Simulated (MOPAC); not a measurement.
# C5H10O2 (SMILES CC(C)CC(=O)O): PM6-D3H4

Aim: the vertical ionisation energy of C5H10O2 at PM6-D3H4, from 2 runs. 

The calculation is run with MOPAC 23.2.5.

7 further runs of the same task are left out: 3 that didn't finish, 4 set aside as unsound or not needed.

**1. The structure to begin with**

C5H10O2 has 17 atoms, charge 0, and is taken as a singlet. As SMILES, `CC(C)CC(=O)O`. Geometry: optimised at PM6-D3H4. This is one conformer, not always the lowest.

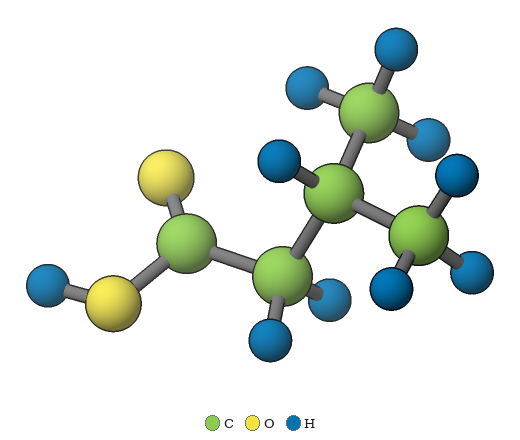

Viewed from a chosen angle; carbon green, oxygen yellow, hydrogen blue.

**2. The harmonic vibrations at PM6-D3H4**

c5h10o2.mop reads:

```
pm6-d3h4 thermo(200,600,200) singlet force aux(precision=6) threads=1
PM6-D3H4 frequencies
CC(C)CC(=O)O
C     -0.034044 +1    -1.653167 +1    -1.132004 +1
C      0.356467 +1    -0.420504 +1    -0.304281 +1
C      0.995474 +1     0.659845 +1    -1.185083 +1
C     -0.892814 +1     0.130850 +1     0.430415 +1
C     -0.516143 +1     1.128173 +1     1.480675 +1
O      0.094181 +1     2.168886 +1     1.412386 +1
O     -1.001748 +1     0.713957 +1     2.705414 +1
H     -0.408860 +1    -2.464483 +1    -0.470310 +1
H      0.856975 +1    -2.028264 +1    -1.684458 +1
H     -0.824065 +1    -1.394237 +1    -1.870654 +1
H      1.100783 +1    -0.734581 +1     0.473123 +1
H      1.185984 +1     1.580513 +1    -0.579698 +1
H      0.326681 +1     0.926855 +1    -2.031303 +1
H      1.963020 +1     0.295892 +1    -1.593507 +1
H     -1.568274 +1     0.637929 +1    -0.304341 +1
H     -1.453205 +1    -0.714780 +1     0.906880 +1
H     -0.787863 +1     1.345092 +1     3.441262 +1
```

Command:

```console
mopac c5h10o2.mop
```

c5h10o2.out:

```text
MOPAC v23.2.5
PM6-D3H4 CALCULATION RESULTS
[...]
           Empirical Formula: C5 H10 O2  =    17 atoms
      MOLECULAR POINT GROUP   :   C1
[...]
 DIPOLE           X         Y         Z       TOTAL
 POINT-CHG.    -2.526    -0.270    -0.120     2.543
 HYBRID         0.554    -0.177     0.154     0.602
 SUM           -1.972    -0.447     0.034     2.022
          GRADIENT NORM =   0.02768
[...]
          ZERO POINT ENERGY      84.309 KCAL/MOL
[...]
 FREQUENCY            20.09         C  2 -- C  3         +17.2% (999.0%)      0.0%
[...]
 FREQUENCY            76.70         C  2 -- C  4         +10.6% (552.0%)      0.0%
[...]
 FREQUENCY          2692.01         C  2 -- H 11         +59.1% ( 78.1%)    100.0%
[...]
 FREQUENCY          2765.27         C  4 -- H 15         +50.0% ( 68.7%)     97.7%
[...]
 FREQUENCY          2851.17         C  3 -- H 13         +34.1% ( 54.9%)     98.1%
[...]
 FREQUENCY          2856.52         C  1 -- H 10         +31.3% ( 52.5%)     97.8%
[...]
   TEMP. (K)   PARTITION FUNCTION   H.O.F.    ENTHALPY  HEAT CAPACITY ENTROPY
                                   KCAL/MOL   CAL/MOLE    CAL/K/MOL  CAL/K/MOL
 298.00  VIB.     0.4973D+03                  3617.5504    24.0106    24.4785
         ROT.     0.2763D+06                   888.2803     2.9808    27.8790
         INT.     0.1374D+09                  4505.8307    26.9914    52.3575
         TRA.     0.9979D+27                  1480.4672     4.9680    39.7787
         TOT.                     -106.132    5986.2978    31.9595    92.1362
 200.00  VIB.     0.6564D+02                  1663.3432    16.0532    16.6317
         ROT.     0.1519D+06                   596.1613     2.9808    26.6903
[...]
           FORCE CONSTANT IN CARTESIAN COORDINATES (Millidynes/A)
    ATOM   CHEMICAL       X               Y               Z
   NUMBER   SYMBOL  FORCE CONSTANT  FORCE CONSTANT  FORCE CONSTANT
      1       C        6.921030        6.405868        6.309736
      2       C        7.523463        7.366790        6.865658
      3       C        6.423490        6.878293        6.355536
      4       C        7.342056        6.828770        6.418213
      5       C       13.527403        9.723707        2.944653
      6       O        8.654903        6.042335        0.520306
      7       O        4.409940        6.527644        0.497948
      8       H        1.178053        3.717754        0.657032
      9       H        1.143925        1.659026        2.747491
     10       H        1.180277        1.215973        3.168578
[...]
 * JOB ENDED NORMALLY *
[...]
```

It took 0.22 s on 1 thread of Intel Xeon 6975P-C (Granite Rapids), shared host.

**3. The doublet cation: a single-point energy at PM6-D3H4**

input.mop reads:

```
DISP 1SCF CHARGE=1 PM6-D3H4 AUX(PRECISION=6) T=10M THREADS=1


C     -0.034044 +1    -1.653167 +1    -1.132004 +1
C      0.356467 +1    -0.420504 +1    -0.304281 +1
C      0.995474 +1     0.659845 +1    -1.185083 +1
C     -0.892814 +1     0.130850 +1     0.430415 +1
C     -0.516143 +1     1.128173 +1     1.480675 +1
O      0.094181 +1     2.168886 +1     1.412386 +1
O     -1.001748 +1     0.713957 +1     2.705414 +1
H     -0.408860 +1    -2.464483 +1    -0.470310 +1
H      0.856975 +1    -2.028264 +1    -1.684458 +1
H     -0.824065 +1    -1.394237 +1    -1.870654 +1
H      1.100783 +1    -0.734581 +1     0.473123 +1
H      1.185984 +1     1.580513 +1    -0.579698 +1
H      0.326681 +1     0.926855 +1    -2.031303 +1
H      1.963020 +1     0.295892 +1    -1.593507 +1
H     -1.568274 +1     0.637929 +1    -0.304341 +1
H     -1.453205 +1    -0.714780 +1     0.906880 +1
H     -0.787863 +1     1.345092 +1     3.441262 +1
```

Command:

```console
mopac input.mop
```

input.out:

```text
MOPAC v23.2.5
PM6-D3H4 CALCULATION RESULTS
[...]
           Empirical Formula: C5 H10 O2  =    17 atoms
      MOLECULAR POINT GROUP   :   C1
[...]
     SCF FIELD WAS ACHIEVED
[...]
                              SUM =        136.86170 KCAL/MOL = FINAL HEAT OF FORMATION
          TOTAL ENERGY            =      -1322.03774 EV
          ELECTRONIC ENERGY       =      -5561.40551 EV
          CORE-CORE REPULSION     =       4239.36778 EV
          COSMO AREA              =        145.98 SQUARE ANGSTROMS
          COSMO VOLUME            =        139.09 CUBIC ANGSTROMS
          IONIZATION POTENTIAL    =         15.970109 EV
          ALPHA SOMO LUMO (EV)    =        -15.984 -6.362
          BETA  SOMO LUMO (EV)    =        -15.970 -9.942
          NO. OF ALPHA ELECTRONS  =         21
          NO. OF BETA  ELECTRONS  =         20
          MOLECULAR WEIGHT        =        102.1328         POINT GROUP:  C1
[...]
                             CARTESIAN COORDINATES
   1    C       -0.034044000    -1.653167000    -1.132004000
   2    C        0.356467000    -0.420504000    -0.304281000
   3    C        0.995474000     0.659845000    -1.185083000
   4    C       -0.892814000     0.130850000     0.430415000
   5    C       -0.516143000     1.128173000     1.480675000
   6    O        0.094181000     2.168886000     1.412386000
   7    O       -1.001748000     0.713957000     2.705414000
   8    H       -0.408860000    -2.464483000    -0.470310000
   9    H        0.856975000    -2.028264000    -1.684458000
  10    H       -0.824065000    -1.394237000    -1.870654000
  11    H        1.100783000    -0.734581000     0.473123000
  12    H        1.185984000     1.580513000    -0.579698000
  13    H        0.326681000     0.926855000    -2.031303000
[...]
              NET ATOMIC CHARGES AND DIPOLE CONTRIBUTIONS
  ATOM NO.   TYPE          CHARGE      No. of ELECS.   s-Pop       p-Pop
    1          C          -0.482463        4.4825     1.09805     3.38441
    2          C           0.020837        3.9792     1.08873     2.89043
    3          C          -0.501461        4.5015     1.10157     3.39989
    4          C          -0.340590        4.3406     1.13261     3.20798
    5          C           0.458106        3.5419     1.15003     2.39186
    6          O           0.115145        5.8849     1.87931     4.00554
    7          O          -0.276246        6.2762     1.83431     4.44194
    8          H           0.171921        0.8281     0.82808
    9          H           0.192113        0.8079     0.80789
   10          H           0.174802        0.8252     0.82520
   11          H           0.137797        0.8622     0.86220
   12          H           0.144715        0.8553     0.85528
[...]
 DIPOLE           X         Y         Z       TOTAL
 POINT-CHG.    -1.060     1.499     2.187     2.855
 HYBRID        -0.010     0.896     0.861     1.242
 SUM           -1.070     2.395     3.047     4.021
[...]
                    (S**2)  =    0.784463
[...]
 * JOB ENDED NORMALLY *
[...]
```

Wall time 0.08 s (1 thread of Intel Xeon 6975P-C (Granite Rapids), shared host).

**4. What came out**

At PM6-D3H4:

| quantity | value |
| --- | --- |
| run 2, PM6-D3H4: heat of formation | -106.1 kcal/mol |
| run 2, PM6-D3H4: lowest harmonic wavenumber | 20 cm⁻¹ |
| run 2, PM6-D3H4: highest harmonic wavenumber | 2857 cm⁻¹ |
| run 2, PM6-D3H4: zero-point energy | 352.7 kJ/mol |
| doublet cation: total energy | -48.58399 Eh |
| doublet cation: HOMO energy (over α and β) | -15.97 eV |
| doublet cation: LUMO energy (over α and β) | -9.94 eV |
| doublet cation: dispersion energy | -8.28 kJ/mol |
| doublet cation: heat of formation | 136.9 kcal/mol |
| doublet cation: ⟨S²⟩ | 0.784 |
| vertical ionisation energy (to the doublet cation) | 10.537 eV |

In words: Removing an electron at fixed nuclei costs 10.54 eV (1017 kJ/mol). All 45 modes (run 2, PM6-D3H4) are real, though the softest (20 cm⁻¹) is within numerical noise.
